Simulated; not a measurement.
**Elastic response of random wurtzite alloy of AlN and GaN (72 atoms)**

How stiff is random wurtzite alloy of AlN and GaN (72 atoms), and how do its levels respond to strain?

Program: an electronic-structure code. Level of theory: Kohn-Sham DFT, PBE, PAW (set soft_2), plane waves. Results are calculated unless marked as measured.

**1. The starting structure**

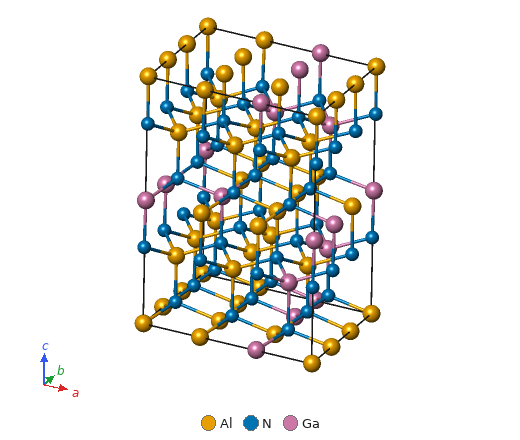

The starting structure, seen slightly off an axis (aluminium orange, nitrogen blue, gallium pink). Bonds to atoms that aren't drawn are left out. Some periodic images of atoms are drawn too.

The cell holds 72 atoms: 27 Al, 36 N and 9 Ga. Cell: a = 9.394 Å, b = 9.394 Å, c = 10.066 Å, α = 90.0°, β = 90.0°, γ = 120.0°. It derives from AlN (wurtzite) and GaN, repeated 3×3×2. Wurtzite AlN, 3 x 3 x 2 conventional cells, 9 of 36 Al sites given to Ga at random (x = 0.250), lattice by Vegard's rule (a = 3.131 Å, c = 5.033 Å); not relaxed, displaced by a Gaussian of 0.02 Å.

Coordinates:

```xyz
72
Lattice="9.3939 0.0000 0.0000 -4.6970 8.1354 0.0000 0.0000 0.0000 10.0656" Properties=species:S:1:pos:R:3 pbc="T T T"
Al    0.0067    0.0172    0.0108
N    -0.0149    1.8314    0.6042
Al   -0.0002    1.8074    2.4973
N     9.3558    0.0129    3.1050
Ga    0.0060    0.0132    5.0238
N    -0.0258    1.8261    5.6372
Al   -0.0129    1.8221    7.5211
N     0.0060    0.0386    8.1398
Al    7.8076    2.7367    0.0045
N    -1.6100    4.4928    0.6023
Al   -1.5839    4.5121    2.5012
N     7.8112    2.7218    3.1243
Ga   -1.5700    2.7480    4.9968
N    -1.5699    4.5133    5.6446
Al   -1.5901    4.4915    7.5484
N     7.8161    2.7252    8.1423
Al    6.2354    5.4097   10.0386
N    -3.1278    7.2208    0.5830
Al   -3.1504    7.2349    2.5551
N     6.2421    5.4065    3.1100
Al    6.2188    5.4010    5.0590
N    -3.1269    7.2297    5.6554
Al   -3.1050    7.2414    7.5398
N    -3.1323    5.4535    8.1203
Al    3.1630    0.0086    0.0056
N     3.1544    1.8120    0.5943
Al    3.1296    1.8475    2.4979
N    -1.5853    8.1257    3.1352
Al   -1.5534    8.1195    5.0537
N     3.1487    1.7843    5.6139
Al    3.1403    1.8061    7.5394
N     3.1163    0.0002    8.1703
Al    1.6013    2.7057   10.0595
N     1.5648    4.5418    0.6143
Al    1.5764    4.4932    2.5070
N     1.5594    2.7404    3.1467
Ga    1.5846    2.7304    5.0547
N     1.5849    4.5739    5.6296
Al    1.6055    4.5525    7.5683
N     1.5763    2.7312    8.1187
Al   -0.0345    5.4215   10.0540
N    -0.0010    7.2309    0.6502
Al   -0.0135    7.2091    2.5171
N    -0.0142    5.4224    3.1115
Al   -0.0045    5.4146    5.0355
N    -0.0304    7.2260    5.6487
Ga    0.0065    7.2539    7.5371
N     0.0200    5.4484    8.1417
Ga    6.2817    0.0281    0.0182
N     6.2763    1.8319    0.5681
Ga    6.2766    1.8095    2.4995
N     1.5900    8.1201    3.1355
Al    6.2560    0.0311    5.0595
N     6.2219    1.8374    5.6595
Al    6.3145    1.7943    7.5849
N     6.2635    0.0287    8.1515
Al    4.6895    2.7093   10.0478
N     4.6871    4.5209    0.6240
Al    4.6792    4.5027    2.5076
N     4.7101    2.7058    3.1037
Al    4.6849    2.7061    5.0005
N     4.7008    4.5412    5.6416
Al    4.6791    4.5141    7.5377
N     4.6874    2.6972    8.1644
Ga    3.1214    5.4221    0.0161
N     3.1342    7.2908    0.5980
Ga    3.1290    7.2115    2.5105
N     3.1502    5.4152    3.1145
Al    3.1594    5.3764    5.0619
N     3.1567    7.2249    5.5951
Ga    3.1221    7.2377    7.5364
N     3.1127    5.4155    8.1500
```

What the set-up can't give: Only the Γ point is sampled.

**2. Single point at the start**

A single point comes first, to see the forces before anything moves.

Input file input.yaml:

```yaml
crystal:
  lattice:
    - [9.3939, 0.0, 0.0]
    - [-4.69695, 8.13536, 0.0]
    - [0.0, 0.0, 10.0656]
  atoms:
    - { symbol: Al, position: [0.00177, 0.00212, 0.00107] }
    - { symbol: "N", position: [0.11097, 0.22512, 0.06003] }
    - { symbol: Al, position: [0.11106, 0.22216, 0.2481] }
    - { symbol: "N", position: [0.99674, 0.00159, 0.30848] }
    - { symbol: Ga, position: [0.00145, 0.00162, 0.49911] }
    - { symbol: "N", position: [0.10948, 0.22446, 0.56005] }
    - { symbol: Al, position: [0.11061, 0.22397, 0.74721] }
    - { symbol: "N", position: [0.00301, 0.00475, 0.80868] }
    - { symbol: Al, position: [0.99934, 0.3364, 0.00045] }
    - { symbol: "N", position: [0.10474, 0.55226, 0.05984] }
    - { symbol: Al, position: [0.10871, 0.55463, 0.24849] }
    - { symbol: "N", position: [0.9988, 0.33457, 0.31039] }
    - { symbol: Ga, position: [0.00176, 0.33779, 0.49642] }
    - { symbol: "N", position: [0.11027, 0.55477, 0.56078] }
    - { symbol: Al, position: [0.10678, 0.5521, 0.74992] }
    - { symbol: "N", position: [0.99953, 0.33498, 0.80892] }
    - { symbol: Al, position: [0.99625, 0.66496, 0.99732] }
    - { symbol: "N", position: [0.11083, 0.88758, 0.05792] }
    - { symbol: Al, position: [0.10929, 0.88932, 0.25384] }
    - { symbol: "N", position: [0.99677, 0.66457, 0.30897] }
    - { symbol: Al, position: [0.99395, 0.66389, 0.5026] }
    - { symbol: "N", position: [0.11147, 0.88867, 0.56185] }
    - { symbol: Al, position: [0.11453, 0.89012, 0.74907] }
    - { symbol: "N", position: [0.00174, 0.67035, 0.80674] }
    - { symbol: Al, position: [0.33724, 0.00106, 0.00056] }
    - { symbol: "N", position: [0.44716, 0.22273, 0.05904] }
    - { symbol: Al, position: [0.4467, 0.22709, 0.24816] }
    - { symbol: "N", position: [0.33065, 0.99881, 0.31148] }
    - { symbol: Al, position: [0.33366, 0.99805, 0.50208] }
    - { symbol: "N", position: [0.44485, 0.21933, 0.55773] }
    - { symbol: Al, position: [0.4453, 0.22201, 0.74903] }
    - { symbol: "N", position: [0.33175, 2.0e-05, 0.81171] }
    - { symbol: Al, position: [0.33675, 0.33258, 0.99939] }
    - { symbol: "N", position: [0.44572, 0.55828, 0.06103] }
    - { symbol: Al, position: [0.44396, 0.5523, 0.24907] }
    - { symbol: "N", position: [0.33443, 0.33685, 0.31262] }
    - { symbol: Ga, position: [0.33649, 0.33562, 0.50218] }
    - { symbol: "N", position: [0.44983, 0.56222, 0.55929] }
    - { symbol: Al, position: [0.45071, 0.5596, 0.7519] }
    - { symbol: "N", position: [0.33566, 0.33572, 0.80658] }
    - { symbol: Al, position: [0.32953, 0.66641, 0.99885] }
    - { symbol: "N", position: [0.4443, 0.88882, 0.0646] }
    - { symbol: Al, position: [0.44163, 0.88614, 0.25007] }
    - { symbol: "N", position: [0.33175, 0.66652, 0.30912] }
    - { symbol: Al, position: [0.3323, 0.66556, 0.50027] }
    - { symbol: "N", position: [0.44087, 0.88822, 0.56119] }
    - { symbol: Ga, position: [0.44652, 0.89165, 0.7488] }
    - { symbol: "N", position: [0.33699, 0.66972, 0.80886] }
    - { symbol: Ga, position: [0.67043, 0.00345, 0.00181] }
    - { symbol: "N", position: [0.78071, 0.22518, 0.05644] }
    - { symbol: Ga, position: [0.77937, 0.22243, 0.24832] }
    - { symbol: "N", position: [0.66832, 0.99813, 0.31151] }
    - { symbol: Al, position: [0.66787, 0.00382, 0.50265] }
    - { symbol: "N", position: [0.77526, 0.22585, 0.56226] }
    - { symbol: Al, position: [0.78247, 0.22055, 0.75355] }
    - { symbol: "N", position: [0.66853, 0.00353, 0.80984] }
    - { symbol: Al, position: [0.66572, 0.33303, 0.99823] }
    - { symbol: "N", position: [0.77681, 0.55571, 0.06199] }
    - { symbol: Al, position: [0.77485, 0.55347, 0.24913] }
    - { symbol: "N", position: [0.6677, 0.3326, 0.30835] }
    - { symbol: Al, position: [0.66503, 0.33263, 0.49679] }
    - { symbol: "N", position: [0.77952, 0.55821, 0.56048] }
    - { symbol: Al, position: [0.77553, 0.55487, 0.74886] }
    - { symbol: "N", position: [0.66475, 0.33154, 0.81112] }
    - { symbol: Ga, position: [0.66552, 0.66649, 0.0016] }
    - { symbol: "N", position: [0.78174, 0.89619, 0.05941] }
    - { symbol: Ga, position: [0.77631, 0.88644, 0.24941] }
    - { symbol: "N", position: [0.66816, 0.66564, 0.30942] }
    - { symbol: Al, position: [0.66676, 0.66087, 0.50289] }
    - { symbol: "N", position: [0.78008, 0.88808, 0.55586] }
    - { symbol: Ga, position: [0.77718, 0.88966, 0.74873] }
    - { symbol: "N", position: [0.66419, 0.66568, 0.80969] }
kpoints:
  mp_grid: { grid: [1, 1, 1] }
hamiltonian:
  xc: pbe
scf:
  occupations: { method: fixed }
output:
  forces: true
```

Started as:

```console
> dft run input.yaml --threads 4 --pin off --max-ram 8192MiB --backend cpu --events-out ev --progress --plain --runs-dir out
```

Numbers of over 12 decimals in the logs are rounded to 6 here.

Log:

```text
[...]
Pseudopotentials: kind: paw
Pseudopotential: Al, paw, valence charge 3, recommended cutoff 420 eV (normal), Al.paw
Pseudopotential: N, paw, valence charge 5, recommended cutoff 420 eV (normal), N.paw
Pseudopotential: Ga, paw, valence charge 13, recommended cutoff 420 eV (normal), Ga.paw
[...]
Crystal: 72 atoms, lattice volume = 769.241 Å³
Basis set: ecut = 420 eV, 14937 PW (Γ), exchange–correlation on 128×128×144 points (8 copies of the dense FFT grid, shifted against one another)
Bands: 261, of which v1, the nominal top of the filled ones, is band 189 counted from 1 (188 counted from 0)
Symmetry: 1 space group operations
Space group: P1 (ITA 1), of the structure as read, at distance tolerance 9.2e-5 Å
k-points: 1
[...]
Initial density: superposition of atomic densities (neutral atoms: chi_scale 0, normalization atom), corrected by the library's trained network
Initial wavefunctions: pseudopotential atomic-orbital guess
[...]
SCF iter   1: F=—  HF=-62460.397203 eV  |F-HF|=—  |Δ(HF+E_count)|=         —  Δρ=4.29e-3  dr2=1.54e-1  ethr=1.77e-3  ⟨swp⟩=5.0  Hψ=877  notcnv=0  defer=68
preconditioner: auto → Resta (q_TF=auto, 2.424 Å⁻¹)  ε∞=4.1  [insulator: Δε(μ)=3.512 eV  Ē_g=14.750 eV  n_scr=198 (ndim 8)  ℏωp=26.0 eV  f_vac=0.000  ε∞_Penn≈4.1]
SCF iter   2: F=—  HF=-62460.362251 eV  |F-HF|=—  |Δ(HF+E_count)|=   3.50e-2  Δρ=1.73e-3  dr2=1.67e-2  ethr=4.07e-5  ⟨swp⟩=3.0  Hψ=373  notcnv=0  defer=70
SCF iter   3: F=—  HF=-62460.362617 eV  |F-HF|=—  |Δ(HF+E_count)|=   3.66e-4  Δρ=8.06e-4  dr2=4.31e-3  ethr=4.41e-6  ⟨swp⟩=2.0  Hψ=301  notcnv=0  defer=53
automatic band count: iteration 3 solves 244 bands in place of 261: the levels show a gap, and the empty bands left out lie too high to hold charge; the band table lists the bands solved (type scf.n_extra_bands for more)
SCF iter   4: F=—  HF=-62460.363260 eV  |F-HF|=—  |Δ(HF+E_count)|=   6.43e-4  Δρ=1.95e-4  dr2=2.50e-4  ethr=1.14e-6  ⟨swp⟩=2.0  Hψ=350  notcnv=0  defer=53
SCF iter   5: F=—  HF=-62460.363201 eV  |F-HF|=—  |Δ(HF+E_count)|=   5.84e-5  Δρ=8.16e-5  dr2=3.73e-5  ethr=6.61e-8  ⟨swp⟩=2.0  Hψ=382  notcnv=0  defer=51
SCF iter   6: F=—  HF=-62460.361020 eV  |F-HF|=—  |Δ(HF+E_count)|=   2.18e-3  Δρ=2.48e-5  dr2=4.29e-6  ethr=9.86e-9  ⟨swp⟩=2.0  Hψ=433  notcnv=0  defer=52
SCF iter   7: F=—  HF=-62460.361021 eV  |F-HF|=—  |Δ(HF+E_count)|=   1.18e-6  Δρ=8.79e-6  dr2=5.25e-7  ethr=1.13e-9  ⟨swp⟩=2.0  Hψ=382  notcnv=0  defer=52
SCF iter   8: F=-62460.361021 eV  HF=-62460.361021 eV  |F-HF|=6.98e-9  |Δ(HF+E_count)|=   1.83e-7  Δρ=2.01e-6  dr2=3.22e-8  ethr=2.65e-11  ⟨swp⟩=4.0  Hψ=734  notcnv=0
SCF 1 converged in 8 iterations: F = -62460.361021 eV  dr2 = 3.22e-8
[...]
SCF converged after 8 iterations
Free energy (F): -62460.361021 eV
Harris-Foulkes:  -62460.361021 eV  (|F-HF|=6.98e-9)
Internal energy: -62460.361021 eV  (E = F + TS)
E sigma→0 (E₀):  -62460.361021 eV
Fermi energy:    7.954440 eV
--- Per-component energies (eV) ---
[...]
Σ components = -62460.361021   (vs F -62460.361021, Δ=0.00e0)
--- Forces (eV/Å), atoms counted from 1 ---
  atom   1  Al     0.24105755     0.01589362    -0.34184888
  atom   2  N      0.46290029     0.10744236    -0.23809518
  atom   3  Al    -0.15174423     0.21604085     0.45489621
  atom   4  N      1.52278132     0.58244294    -0.61219265
[...]
atom  72  N      0.82266659    -0.39743600    -0.44433110
  max |Σ_I F_I| component: 3.27e-4 eV/Å
```

The job ended after 4.7 s (4 threads of Arm Neoverse V1, shared host; peak memory 0.89 GiB; 18 s of CPU time).

In the SCF lines HF is the Harris–Foulkes energy and dr2 the Hartree energy of the density residual, in eV; the loop may stop once dr2 is under the threshold and the program's other checks hold. Hψ counts applications of the Hamiltonian.

The r.m.s. force at the start is 0.54 eV/Å.

**3. Cell and atoms relaxed**

Cell and atoms are freed together, to release stress as well as forces.

Input file input.yaml:

```yaml
crystal:
  lattice:
    - [9.3939, 0.0, 0.0]
    - [-4.69695, 8.13536, 0.0]
    - [0.0, 0.0, 10.0656]
  atoms:
    [... the 72 atom lines of step 2 ...]
kpoints:
  mp_grid: { grid: [1, 1, 1] }
hamiltonian:
  xc: pbe
scf:
  occupations: { method: fixed }
output:
  forces: true
relax:
  f_tol: 0.05
  max_steps: 150
  cell: {}
```

Log:

```text
[...]
Crystal: 72 atoms, lattice volume = 769.241 Å³
Basis set: ecut = 420 eV, 14937 PW (Γ), exchange–correlation on 128×128×144 points (8 copies of the dense FFT grid, shifted against one another)
Bands: 261, of which v1, the nominal top of the filled ones, is band 189 counted from 1 (188 counted from 0)
Symmetry: 1 space group operations
[...]
k-points: 1
[...]
SCF iter   1: F=—  HF=-62460.397203 eV  |F-HF|=—  |Δ(HF+E_count)|=         —  Δρ=4.29e-3  dr2=1.54e-1  ethr=1.77e-3  ⟨swp⟩=5.0  Hψ=877  notcnv=0  defer=68
[...]
SCF iter   8: F=-62460.361021 eV  HF=-62460.361021 eV  |F-HF|=6.98e-9  |Δ(HF+E_count)|=   1.82e-7  Δρ=2.01e-6  dr2=3.22e-8  ethr=2.65e-11  ⟨swp⟩=4.0  Hψ=734  notcnv=0
SCF 1 converged in 8 iterations: F = -62460.361021 eV  dr2 = 3.22e-8
[...]
relax step   1: F+E_penalty+E_count = -62460.36102106 eV  Δ(F+E_penalty+E_count) = +0.000e0 eV  max|allowed force component| = 1.577e0 eV/Å  Δτ_max = 0.0000 Å  P = +4.944 GPa  Ω = 769.241 Å³  (8 SCF iters, dr2 threshold 1.00e-7 eV, accepted)
[...]
relax step   2: F+E_penalty+E_count = -62461.57685546 eV  Δ(F+E_penalty+E_count) = -1.216e0 eV  max|allowed force component| = 7.416e-1 eV/Å  Δτ_max = 0.0586 Å  P = +1.905 GPa  Ω = 778.974 Å³  energy of the carried Pulay correction = -3.268e-2 eV  (7 SCF iters, dr2 threshold 7.20e-6 eV, accepted)
[...]
relax step   3: F+E_penalty+E_count = -62461.93589549 eV  Δ(F+E_penalty+E_count) = -3.590e-1 eV  max|allowed force component| = 1.028e-1 eV/Å  Δτ_max = 0.0437 Å  P = -0.020 GPa  Ω = 785.855 Å³  energy of the carried Pulay correction = -5.553e-2 eV  (6 SCF iters, dr2 threshold 7.20e-6 eV, accepted)
[...]
relax step   4: F+E_penalty+E_count = -62461.94043238 eV  Δ(F+E_penalty+E_count) = -4.537e-3 eV  max|allowed force component| = 9.563e-3 eV/Å  Δτ_max = 0.0078 Å  P = -0.005 GPa  Ω = 785.772 Å³  energy of the carried Pulay correction = -5.526e-2 eV  (6 SCF iters, dr2 threshold 6.61e-7 eV, accepted)
relax step   5: F+E_penalty+E_count = -62462.01645356 eV  Δ(F+E_penalty+E_count) = -7.602e-2 eV  max|allowed force component| = 9.586e-3 eV/Å  Δτ_max = 0.0000 Å  P = +0.120 GPa  Ω = 785.772 Å³  stress off target by 1.31e-1 GPa  SCF on the basis re-selected at this cell (its energy is not comparable with the rows above)  (6 SCF iters)
[...]
relax step   6: F+E_penalty+E_count = -62462.01507494 eV  Δ(F+E_penalty+E_count) = +1.379e-3 eV  max|allowed force component| = 1.495e-3 eV/Å  Δτ_max = 0.0007 Å  P = -0.005 GPa  Ω = 786.282 Å³  energy of the carried Pulay correction = -1.605e-3 eV  (6 SCF iters, dr2 threshold 4.26e-8 eV, accepted)
[...]
relax step   7: F+E_penalty+E_count = -62462.01507481 eV  Δ(F+E_penalty+E_count) = +1.312e-7 eV  max|allowed force component| = 1.493e-3 eV/Å  Δτ_max = 0.0000 Å  P = -0.004 GPa  Ω = 786.282 Å³  stress off target by 5.89e-3 GPa  SCF on the basis re-selected at this cell (its energy is not comparable with the rows above)  (5 SCF iters)
basis re-selected at this cell: Δ(F+E_penalty+E_count) = +1.312e-7 eV, ΔP = +0.001 GPa vs the last step (what re-selecting the basis moved, of the pressure what is left beyond the Pulay correction that the steps carried, after the strain that the cell walked since its last selection, [...]
SCF converged after 5 iterations
Free energy (F): -62462.015075 eV
[...]
Internal energy: -62462.015075 eV  (E = F + TS)
E sigma→0 (E₀):  -62462.015075 eV
Fermi energy:    7.673166 eV
[...]
--- Forces (eV/Å), atoms counted from 1 ---
  atom   1  Al    -0.00027832    -0.00060961    -0.00007598
  atom   2  N      0.00043248     0.00059284     0.00088749
  atom   3  Al    -0.00068833    -0.00044469    -0.00073166
  atom   4  N      0.00090872     0.00017212    -0.00056868
  atom   5  Ga     0.00047123     0.00073293     0.00082194
  atom   6  N      0.00033070     0.00016026     0.00052148
  atom   7  Al     0.00014210    -0.00051325    -0.00064133
  atom   8  N      0.00018888     0.00038770     0.00002637
  atom   9  Al    -0.00000497    -0.00015649    -0.00042667
  atom  10  N      0.00012104     0.00009043     0.00063984
  atom  11  Al    -0.00025637    -0.00016668    -0.00063428
  atom  12  N      0.00022353     0.00048096    -0.00064526
  atom  13  Ga     0.00049398     0.00073152     0.00081487
  atom  14  N      0.00024181     0.00051190     0.00063922
[...]
atom  71  Ga    -0.00023433     0.00010525     0.00097002
  atom  72  N      0.00014747    -0.00049573     0.00043721
  max |Σ_I F_I| component: 5.76e-5 eV/Å
--- Stress (GPa, compression-positive) ---
       -0.004213      -0.000895       0.000570
       -0.000891      -0.003625       0.000464
        0.000570       0.000459      -0.005371
  P = ⅓ Tr σ = -0.0044 GPa (-0.044 kbar)
--- Relaxed structure (5 steps of the walk, 5 accepted, 2 SCFs on fresh bases) ---
  F+E_penalty+E_count = -62462.01507481 eV   max|allowed force component| = 1.493e-3 eV/Å   (the final SCF, on the basis selected at the relaxed cell)
  cell:  # Å, volume = 786.2821 Å³
    - [9.479244, -0.000910955, 7.669303113791048e-5]
    - [-4.740411, 8.209484, -0.000483472]
    - [8.217687799761033e-5, -0.000550738, 10.104456]
  atoms:
    - { symbol: Al, position: [0.00276764, 0.00117519, 0.00041944] }
    - { symbol: N, position: [0.111312, 0.223159, 0.056665] }
    - { symbol: Al, position: [0.112899, 0.223853, 0.246509] }
    - { symbol: N, position: [1.006940, 0.00420638, 0.304467] }
[...]
- { symbol: N, position: [0.664050, 0.661047, 0.804554] }
```

The job ended after 32 s (4 threads; peak memory 0.91 GiB).

The relaxation converged after 5 steps, with a largest force component of 0.0015 eV/Å.

(Part 1 of 3 ends here.)

[Logs are printed without paths, hosts, clocks, repeated set-up lines and the standing remarks that a program may print on its own settings, such as how far it seeks lower states.]

[Hosts, paths, dates, database ids (printed as entryN), source tags and the programs' standing remarks are cut or masked in the printed files.]
